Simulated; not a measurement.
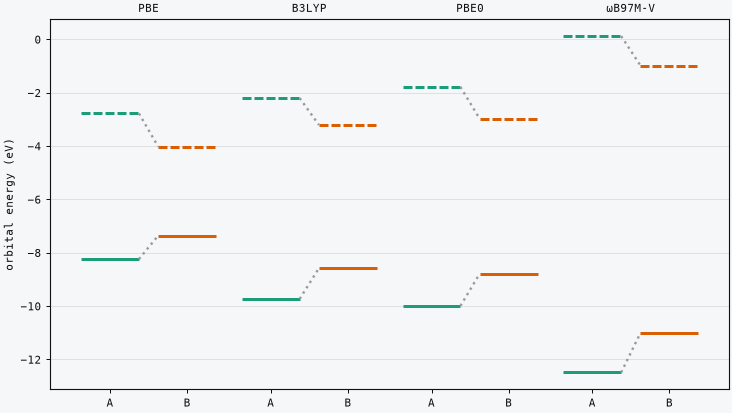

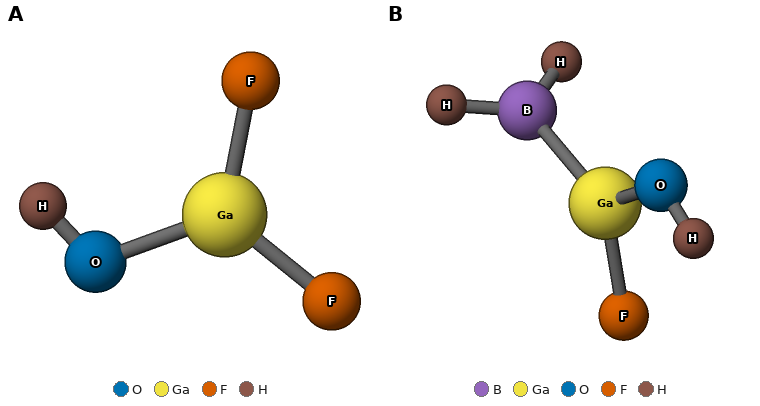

One change: A, GaHOF₂ (SMILES [OH][Ga]([F])[F]), becomes B, GaBH₃OF (SMILES [BH2][Ga]([OH])[F]). F on Ga is replaced by BH₂. HOMO (solid) and LUMO (dashed) computed in def2-TZVPP at PBE0-D4/def2-TZVP geometries, both minima by their frequencies, gas phase. Empty levels above zero depend strongly on the basis.

What does the change do to HOMO and LUMO?

Answer. PBE: the HOMO rises by 0.88 eV, the LUMO falls by 1.25 eV, and the separation goes from 5.46 to 3.33 eV. B3LYP: the HOMO rises by 1.15 eV, the LUMO falls by 1.01 eV, and the separation goes from 7.53 to 5.37 eV. PBE0: the HOMO rises by 1.21 eV, the LUMO falls by 1.20 eV, and the separation goes from 8.21 to 5.80 eV. ωB97M-V: the HOMO rises by 1.48 eV, the LUMO falls by 1.11 eV, and the separation goes from 12.61 to 10.02 eV.

Do the functionals agree on the effect?

Answer. They agree on the direction for both levels; the HOMO shift lies between 0.88 and 1.48 eV and the LUMO shift between −1.25 and −1.01 eV, while the separations themselves differ by up to 7.1 eV between functionals.
